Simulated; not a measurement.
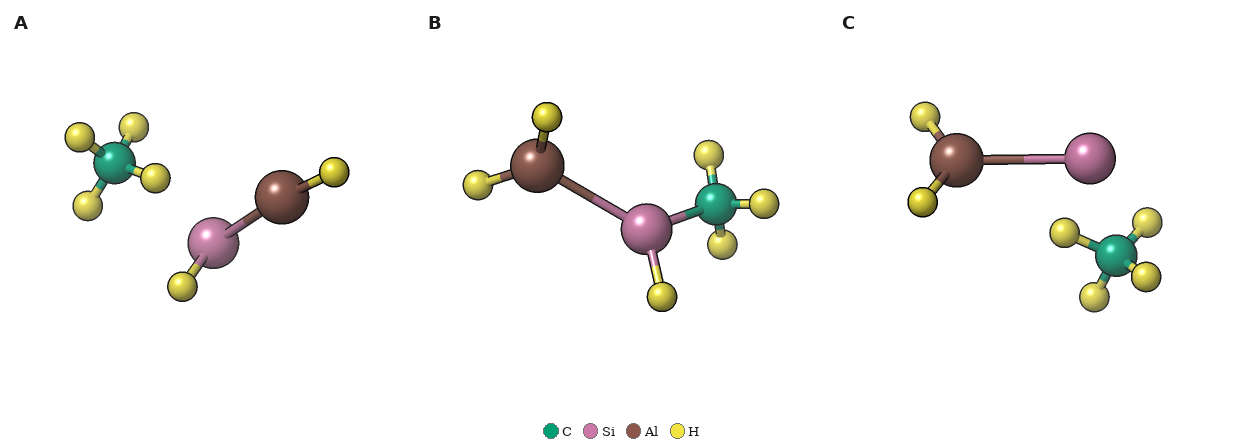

3 stationary structures of one formula. The species has charge +1 and is a spin singlet. Geometries: PBE0-D4/def2-TZVP. Electronic energies: B3LYP-D4/def2-TZVPP, without zero-point energy. No frequency run is at hand to confirm each as a minimum. Each is one conformer, not always the lowest.

### Which is lowest in energy, and by how much?

B is lowest; A lies 88.4 kJ/mol above it, C lies 179.3 kJ/mol above it.

Cost: 3 timed runs behind this (B3LYP-D4/def2-TZVPP; inputs of 9 atoms) needed 2.5 to 2.7 s of wall time each, on 2 threads of Arm Neoverse V1. The hosts were shared with other jobs. The program was a development build.
